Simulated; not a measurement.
# CH3OSi (charge -1): a relaxation

Wanted: a converged relaxation for CH3OSi (charge -1), and a check of what comes out. The structure is shown as the input types it.

Computed with an electronic-structure code (RKS BHLYP-D4/def2-SVP, unless a step's input says otherwise).

## (1) Starting point

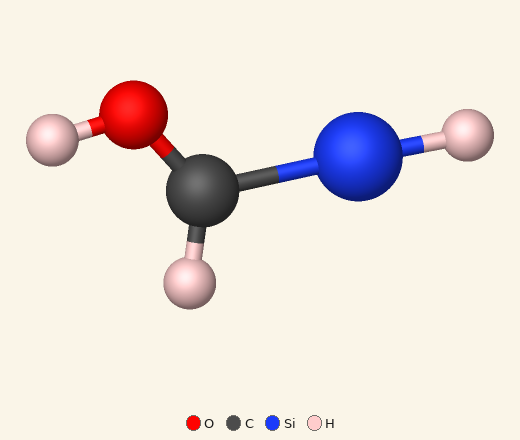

Start, viewed from a chosen angle; oxygen red, carbon dark grey, silicon blue, hydrogen pink.

As a file:

```xyz
6

O    -1.1867   -0.5248   -0.4142
C    -0.0853   -0.0165   -0.4230
Si    0.8511    0.3245    1.1438
H    -1.6196   -0.6729   -1.2900
H     0.5111    0.3135   -1.2441
H     1.5295    0.5762    2.2275
```

## (2) Running it

input.yaml

```yaml
crystal:
  periodic: [false, false, false]
  atoms:
    - { symbol: O, position_ang: [-1.18669, -0.52481, -0.41424] }
    - { symbol: C, position_ang: [-0.08529, -0.01649, -0.42299] }
    - { symbol: Si, position_ang: [0.85106, 0.32446, 1.14379] }
    - { symbol: H, position_ang: [-1.6196, -0.67286, -1.28999] }
    - { symbol: H, position_ang: [0.51107, 0.31345, -1.24407] }
    - { symbol: H, position_ang: [1.52946, 0.57624, 2.2275] }
total_charge: -1
basis:
  gaussian: { orbitals: def2-SVP }
hamiltonian:
  xc: bhlyp
  dispersion: d4
relax:
  f_tol: 0.02
  max_steps: 50
```

Command:

```sh
dft run input.yaml --threads 1 --pin off --max-ram 2048MiB --backend cpu --events-out ev --progress --plain --runs-dir out
```

Standard output:

```text
Error: YAML parse error: error: line 14 column 7: hamiltonian.xc: unknown variant `bhlyp`, expected one of `lda`, `lda-pw`, `pw92`, `pbe`, `pbesol`, `rpbe`, `revpbe`, `blyp`, `pbe0`, `revpbe0`, `b3lyp`, `b3lyp5`, `hse06`, `wpbeh`, `hiss`, `lc_wpbe`, `cam_b3lyp`, `hf`, `r2scan`, `r2scanh`, `r2scan0`, `r2scan50`
  --> <input>:14:7
   |
12 |   gaussian: { orbitals: def2-SVP }
13 | hamiltonian:
14 |   xc: bhlyp
   |       ^ hamiltonian.xc: unknown variant `bhlyp`, expected one of `lda`, `lda-pw`, `pw92`, `pbe`, `pbesol`, `rpbe`, `revpbe`, `blyp`, `pbe0`, `revpbe0`, `b3lyp`, `b3lyp5`, `hse06`, `wpbeh`, `hiss`, `lc_wpbe`, `cam_b3lyp`, `hf`, `r2scan`, `r2scanh`, `r2scan0`, `r2scan50`
15 |   dispersion: d4
16 | relax:
   |
```

Wall time 0.04 s (1 thread, shared host); peak memory 0.07 GiB.

## (3) What went wrong

The run ended at the input check. It says: «line 14 column 7: hamiltonian.xc: unknown variant `bhlyp`, expected one of `lda`, `lda-pw`, `pw92`, `pbe`, `pbesol`, `rpbe`, `revpbe`, `blyp`, ...»

The method's name matches nothing in the program's list.

What to do: use a name that the program defines.

## (4) What came out

| quantity | value |
| --- | --- |
| ending | refused |
| cause | unknown functional or method |

In words: The run has to be repeated with the input mended.
